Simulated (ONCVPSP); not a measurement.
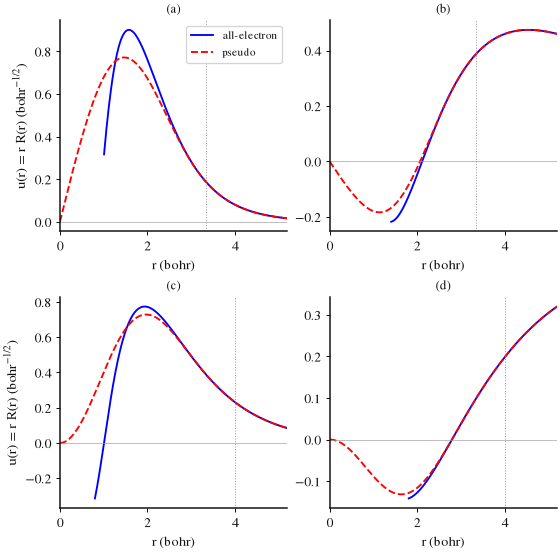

Pseudo-waves (dashed) against the all-electron radial functions (solid). Dotted lines mark the matching radii. The all-electron curves start outside the innermost oscillations, which aren't drawn.

ONCVPSP 4.0.1, PBEsol, scalar-relativistic. The levels are (a) -28.93 eV, (b) -2.37 eV, (c) -12.63 eV, (d) -0.79 eV.

Q: Which element and which shells are these?

A: Francium (Fr), core [Xe] 4f14 5d10, valence 6s2 6p6 7s0.75 7p0.25 (neutral): (a) 6s, (b) 7s, (c) 6p, (d) 7p.

Q: Are the pseudo-waves norm-conserving?

A: Yes. The ONCV scheme keeps the all-electron norm inside the radius.

Run time: the ONCVPSP run behind this took 4.7 s of wall time on one thread (processor not recorded).
